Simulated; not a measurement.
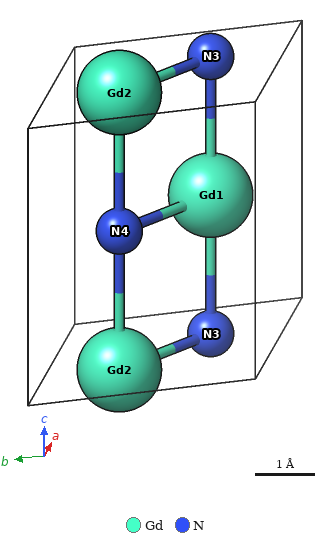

**Figure 1.** The input geometry (ball-and-stick view of the cell of the calculation, seen at an oblique angle; atoms are numbered from 1 in the order of the input). Near neighbours in the crystal (not all of them lie inside the picture): Gd has 5 N at 2.36 to 2.51 Å; N has 5 Gd at 2.36 to 2.51 Å.

## Single-point calculation of GdN

- system: GdN (P6₃/mmc, 4 atoms in the cell)
- method: DFT PBE, scalar-relativistic, plane waves, PAW, spin-polarised

The structure was made by a generator, so it may or may not be a known phase. Figures and captions count atoms from 1; the log counts them from 0 in places.

The program's output:
```
Warning: checkpoint.read: basis.xc_grid differs: saved 2, current 1 (points along each axis for each point of the dense box; where the key is left out runs that use forces, runs that use the stress, dielectric runs by a finite field, finite-displacement phonons, runs of phonons.displacement_patterns under a GGA or a meta-GGA, phonons by method: dfpt, dielectric runs by the response, runs on support functions, runs on PAW files under a meta-GGA or a hybrid on one, runs at kind: all_electron or under a hybrid on a GGA, runs under a text's formulas of a gradient, and runs on PAW files that evaluate rPW86 or Becke's exchange or LYP's correlation can take a finer level, which can go by the root key accuracy; a number is taken as typed: the saved number, typed, holds this deck to the state's level, where the deck is accepted there); the SCF iterates at this deck's level from the saved density; a trajectory continued from that state goes on on another energy surface; basis.xc_grid: 2, typed and accepted, keeps it on the saved one
Gd: projections on atomic orbitals take those of the free atom [Kr 4d10] 4f7 5s2 5p6 5d1 6s2, of charge +0.00 (hamiltonian.pseudopotentials.projection_atoms); the dataset's partial waves leave at most 2.5e-4 of an orbital's norm unspanned inside its sphere
Engine: dft, aarch64-unknown-linux-gnu
Pseudopotentials: kind: paw
Pseudopotential: Gd, paw, valence charge 18, recommended cutoff 420 eV (normal), Gd.paw
Pseudopotential: N, paw, valence charge 5, recommended cutoff 420 eV (normal), N.paw
Functional definition: PBE
  parameter kappa = 0.804
  parameter beta = 0.06672455060314922
  exchange = pbe_x(kappa = kappa, mu = beta*pi^2/3)
  correlation = pbe_c(beta = beta)
Crystal: 4 atoms, lattice volume = 72.362 Å³
Basis set: ecut = 420 eV, 1397 PW (Γ)
Bands: 37, of which v1, the nominal top of the filled ones, is band 23 counted from 1 (22 counted from 0)
Symmetry: 12 space group operations
Space group: P-6m2 (ITA 187), of the structure as read, at distance tolerance 4.2e-5 Å
Magnetic group: BNS 194.267 (UNI 1497), of the structure as read, at distance tolerance 4.2e-5 Å
k-points: 76 of 864 (time reversal used)
Non-local potential: Gd, projectors of the file, l = 0: 3, l = 1: 2, l = 2: 2, l = 3: 3
Non-local potential: N, projectors of the file, l = 0: 2, l = 1: 2, l = 2: 1
PAW form: soft (Blöchl's): semilocal exchange-correlation on the pseudo side does not see the compensation charge
PAW one-centre angular grid: Gd, 590 points (default); XC on 64 Gauss nodes
PAW one-centre angular grid: N, 110 points (default); XC on 64 Gauss nodes
Initial density: read from a saved state, or passed on in memory by an earlier SCF of this step, an earlier step, the calling program or the single point that the run made first
Starting moments: Σ|m| = 14.96 μB on 2 of 4 sites; this step starts from the density that it was given
Initial wavefunctions: pseudopotential atomic-orbital guess
Functional: x = pbe(κ = 0.804, μ = 0.2195149727645171), c = pbe(β = 0.06672455060314922)
iter 1 solved again at ethr=3.49e-8 eV; its pass at ethr=3.10e-3 eV (dr2=1.60e-5 eV) is discarded
SCF iter   1: F=—  HF=-19438.385465 eV  |F-HF|=—  |Δ(HF+E_count)|=         —  Δρ=2.28e-6 (↑2.28e-6 ↓2.28e-6)  dr2=5.13e-9  dr2_m=1.72e-10  M=0.000 μB ∫|m|=14.025 μB  β_m=0.30  ethr=3.49e-8  ⟨swp⟩=3.9  Hψ=37443  notcnv=0
preconditioner: auto → Resta (q_TF=auto, 2.530 Å⁻¹)  ε∞=6.6  [insulator: Δε(μ)=0.752 eV  Ē_g=11.972 eV  σ=0.020 eV  W_gap=1.00  n_scr=22 (ndim 8)  ℏωp=28.3 eV  f_vac=0.053  D(μ)=0.00/eV (n_scr^D=0)  ε∞_Penn≈6.6]
spin=Collinear: Resta preconditioning applied to the charge; magnetization (m = ρ↑ − ρ↓) channel mixes plain (no charge-response kernel on spin).
SCF iter   2: F=-19438.385465 eV  HF=-19438.385465 eV  |F-HF|=3.39e-9  |Δ(HF+E_count)|=   1.49e-8  Δρ=1.70e-6 (↑1.70e-6 ↓1.70e-6)  dr2=2.04e-9  dr2_m=4.04e-11  M=0.000 μB ∫|m|=14.025 μB  ethr=1.11e-11  ⟨swp⟩=6.6  Hψ=19890  notcnv=0
SCF 1 converged in 2 iterations: F = -19438.385465 eV  dr2 = 2.04e-9
  greatest PAW one-centre occupation: 0.999 electrons in one spin orbital (limit 2), on the Gd atom at site 0 (counted from 0), in its partial waves of l = 0
NSCF: frozen V_eff on 30 k-points
SCF converged after 2 iterations
Magnetization: 0.0000 μB (23.0000 up, 23.0000 down)
Absolute magnetization: 14.0259 μB (∫|ρ↑−ρ↓|, with the PAW one-centre terms)
Spin contamination: 7.0048 ħ² per cell (⟨S²⟩ above its minimum at these occupations)
Per-site moments (μB) at R_I (Å): [(6.799260068167145, 0.9720726081255837), (-6.799260065700596, 0.9720726081255837), (0.022816369385315862, 0.9720726081255837), (-0.022816377080542426, 0.9720726081255837)]
Free energy (F): -19438.385465 eV
Harris-Foulkes:  -19438.385465 eV  (|F-HF|=3.39e-9)
Internal energy: -19438.385465 eV  (E = F + TS)
E sigma→0 (E₀):  -19438.385465 eV
Fermi energy:    12.044534 eV
--- Per-component energies (eV) ---
  E_band       = 26.119501
  E_kinetic    = 1070.547824
  E_local      = -4520.318489  (includes V_loc(G=0)·N_el)
  E_nonlocal   = 664.378528
  E_hartree    = 1858.801262
  E_xc         = -590.823097
  E_vxc        = -663.842197  (∫ρ·V_xc dr)
  E_paw        = -13150.317621  (= ΣΔE_a)
  E_vpaw       = -242.248278  (= ΣTr[D̂ρ^β])
  E_aug_tail   = 0.000186  (compensation charges beyond the density's cutoff)
  E_ewald      = -4770.654058
  E_smearing   = -0.000000  (= −TS)
  E_closure    = -0.000000  (closes the sum)
  Σ components = -19438.385465   (vs F -19438.385465, Δ=0.00e0)
--- Band table (eV; the first three rows and the last of 152) ---
  k-point 0 ↑: bands = ["-31.6451", "-28.6099", "-9.2701", "-9.0856", "-9.0856", "-6.9174", "-6.8748", "-6.8748", "-0.8093", "-0.5935", "8.6669", "8.6669", "8.6672", "8.8011", "8.8011", "8.8388", "8.8679", "9.6345", "9.6345", "9.9687", "9.9687", "10.9254", "11.6688", "13.1860", "13.7835", "13.7835", "14.1100", "14.1427", "14.1427", "14.5139", "14.5651", "15.0667", "15.0667", "16.8842", "18.2703", "18.2703", "18.2983"]
  k-point 1 ↑: bands = ["-31.6447", "-28.6103", "-9.2662", "-9.0830", "-9.0830", "-6.9870", "-6.8778", "-6.8778", "-0.6542", "-0.4871", "8.6512", "8.6900", "8.6900", "8.8030", "8.8030", "8.8421", "8.8679", "9.5796", "9.5796", "9.8670", "9.8670", "10.5179", "11.0320", "13.3559", "13.8405", "13.8405", "14.0941", "14.0941", "14.1100", "14.3231", "14.6386", "15.4282", "15.4282", "17.4629", "18.0451", "18.3375", "18.3375"]
  k-point 2 ↑: bands = ["-31.6440", "-28.6112", "-9.2570", "-9.0776", "-9.0776", "-7.1217", "-6.8837", "-6.8837", "-0.3541", "-0.2453", "8.6128", "8.7485", "8.7485", "8.8072", "8.8072", "8.8446", "8.8679", "9.4808", "9.4808", "9.6590", "9.6590", "9.7188", "10.1277", "13.5937", "13.9270", "13.9270", "14.0291", "14.0291", "14.1100", "14.1582", "14.8748", "16.3380", "16.3380", "16.4595", "18.2976", "18.2976", "19.9170"]
  k-point 75 ↓: bands = ["-31.6312", "-28.5936", "-9.4887", "-9.3424", "-9.2278", "-7.1921", "-7.0941", "-6.9656", "0.6197", "0.7168", "8.3240", "8.4487", "8.7673", "8.8130", "8.8225", "8.8635", "8.8956", "8.9180", "9.1150", "10.1091", "10.3926", "10.7002", "10.7923", "13.5786", "13.6869", "13.9987", "14.0421", "14.0979", "14.1086", "14.3017", "14.3513", "14.4901", "16.8890", "17.0912", "18.0561", "18.4221", "18.8100"]
--- Löwdin populations: 4 sites ---
  site symbol       q [e]    m [muB]
     0     Gd     17.2672     6.9788
     1     Gd     17.2672    -6.9788
     2      N      5.6922     0.0245
     3      N      5.6922    -0.0245
  spilling = 0.001763 (of n_electrons = 46.000000)
```

File populations.tsv:
```
# site	symbol	l	j	q_up	q_dn
# orbitals = lowdin
# n_electrons = 46.000000
# spilling = 0.001763
# projection_atom_Gd: [Kr 4d10] 4f7 5s2 5p6 5d1 6s2
0	Gd	0_5S	-	0.977129	0.979553
0	Gd	0_6S	-	0.199030	0.180570
0	Gd	1_5P	-	2.982904	2.977383
0	Gd	2_5D	-	0.976277	0.882700
0	Gd	3_4F	-	6.987687	0.123972
1	Gd	0_5S	-	0.979553	0.977129
1	Gd	0_6S	-	0.180570	0.199030
1	Gd	1_5P	-	2.977383	2.982904
1	Gd	2_5D	-	0.882700	0.976277
1	Gd	3_4F	-	0.123972	6.987687
2	N	0_2S	-	0.764585	0.760821
2	N	1_2P	-	2.093770	2.073064
3	N	0_2S	-	0.760821	0.764585
3	N	1_2P	-	2.073064	2.093770
```

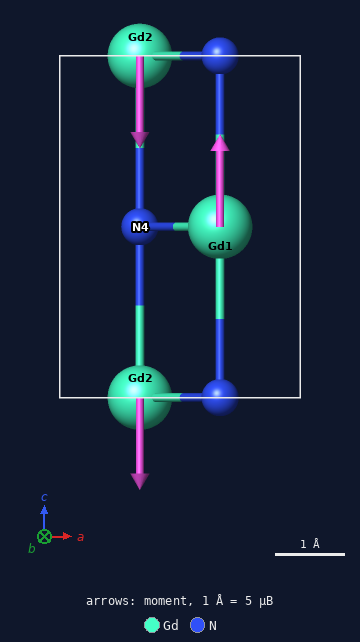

**Figure 2.** Magnetic moments of the sites as pink arrows (ball-and-stick view of the cell of the calculation, along the b axis; atoms are numbered from 1 in the order of the input); small moments hardly show. The run is collinear, so the axis drawn is arbitrary. Site moments: Gd1 (6.80 μB); Gd2 (−6.80 μB). They are counted near the atoms and needn't add up to the moment of the cell.

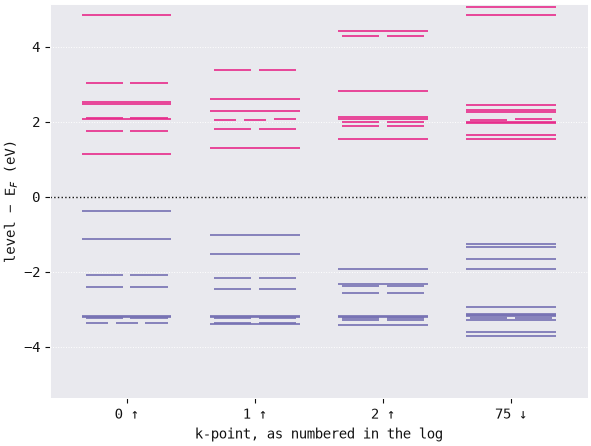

**Figure 3.** Kohn–Sham levels near the Fermi level (dotted) at the few k-points that the log prints; levels within 0.02 eV of each other stand side by side. Among these points the highest filled and lowest empty levels are 1.52 eV apart; the gap on the full mesh, 0.75 eV, has an edge at a point that isn't printed.

This output came from the following input.

Input:
```yaml
crystal:
  lattice:
    - [4.0816464144, 2.89e-08, 0.0]
    - [-2.0408232322, 3.5348094696, 0.0]
    - [0.0, 0.0, 5.0154130389]
  atoms:
    - { symbol: Gd, position: [0.6666666667, 0.3333333333, 0.5], spin: 7.48 }
    - { symbol: Gd, position: [0.3333333333, 0.6666666667, 0.0], spin: -7.48 }
    - { symbol: "N", position: [0.6666666667, 0.3333333333, 0.0] }
    - { symbol: "N", position: [0.3333333333, 0.6666666667, 0.5] }
basis:
  ecutwfc: 420
kpoints:
  mp_grid: { grid: [12, 12, 6] }
hamiltonian:
  xc: pbe
scf:
  occupations: { method: gaussian, width: 0.02 }
output:
  forces: false
  stress: false
  eigenvalues: true
  populations: true
  eigenstates:
    kpoints:
      - [0.0, 0.0, 0.0]
      - [0.012992284, -0.006496142, 0.0]
      - [-0.012992284, 0.006496142, 0.0]
      - [0.0, 0.011251648, 0.0]
      - [0.0, -0.011251648, 0.0]
      - [0.0, 0.0, 0.015964556]
      - [0.0, 0.0, -0.015964556]
      - [0.009186932, 0.00336265, 0.0]
      - [-0.009186932, -0.00336265, 0.0]
      - [0.009186932, -0.004593466, 0.011288645]
      - [-0.009186932, 0.004593466, -0.011288645]
      - [0.0, 0.007956117, 0.011288645]
      - [0.0, -0.007956117, -0.011288645]
      - [0.007501099, 0.002745593, 0.00921714]
      - [-0.007501099, -0.002745593, -0.00921714]
      - [0.333333, 0.333333, 0.0]
      - [0.346325284, 0.326836858, 0.0]
      - [0.320340716, 0.339829142, 0.0]
      - [0.333333, 0.344584648, 0.0]
      - [0.333333, 0.322081352, 0.0]
      - [0.333333, 0.333333, 0.015964556]
      - [0.333333, 0.333333, -0.015964556]
      - [0.342519932, 0.33669565, 0.0]
      - [0.324146068, 0.32997035, 0.0]
      - [0.342519932, 0.328739534, 0.011288645]
      - [0.324146068, 0.337926466, -0.011288645]
      - [0.333333, 0.341289117, 0.011288645]
      - [0.333333, 0.325376883, -0.011288645]
      - [0.340834099, 0.336078593, 0.00921714]
      - [0.325831901, 0.330587407, -0.00921714]
    e_range: [-2.251903, 2.251903]
magnetization:
  spin_polarized: true
checkpoint:
  read: start.run
  write: ck
  compress: false
  write_wavefunctions: false
  write_every: 100000
```

Launch command:
```bash
dft run input.yaml --threads 4 --pin off --max-ram 8192MiB --backend cpu --events-out ev --progress --plain --runs-dir out
```

Results in brief:

| quantity | value |
| --- | --- |
| outcome | converged |
| space group (tolerance 0.01 Å) | P6₃/mmc (194) |
| electrons treated | 46 |
| free energy | −19438.3855 eV |
| Fermi energy | 12.045 eV |
| gap on the k-point mesh | 0.75 eV |
| net moment of the cell | 0.00 μB |
| integrated absolute moment | 14.03 μB |
| hardware | 4 threads of Arm Neoverse V2, 24 GiB of memory available, shared host |
| wall time | 8.5 s (CPU time 32 s) |
| peak memory | 0.58 GiB |

Warnings of the run: the state was not tested for a lower one. Semilocal DFT without U tends to delocalise the f electrons of such compounds and to underestimate the gap.
